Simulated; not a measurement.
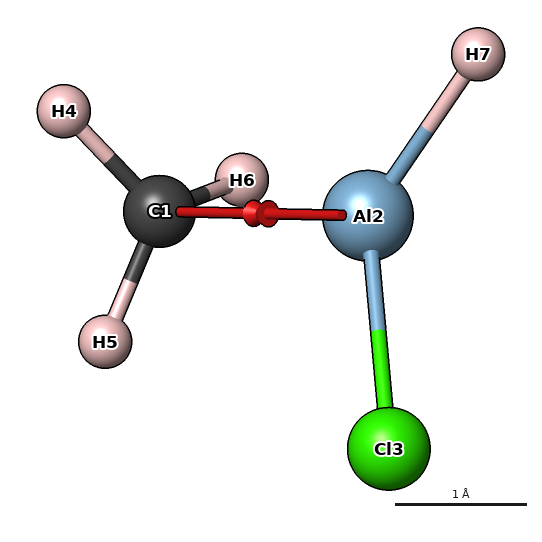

Arrows show the forces on the atoms, 0.4 Å of arrow for 1 eV/Å; forces under a tenth of the largest aren't drawn. Level of theory: PBE0-D4/def2-TZVP.

List the force components in the frame of the picture (x right, y up, z towards the viewer), in eV/Å.

```csv
atom,Fx,Fy,Fz
C1,1.70,−0.03,2.20
Al2,−1.70,0.03,−2.20
Cl3,0.00,0.00,0.00
H4,0.00,0.00,0.00
H5,0.00,0.00,0.00
H6,0.00,0.00,0.00
H7,0.00,0.00,0.00
```

The run behind this (7 atoms in its input) took 24 s of wall time on 2 threads (processor not recorded). The program was a development build.
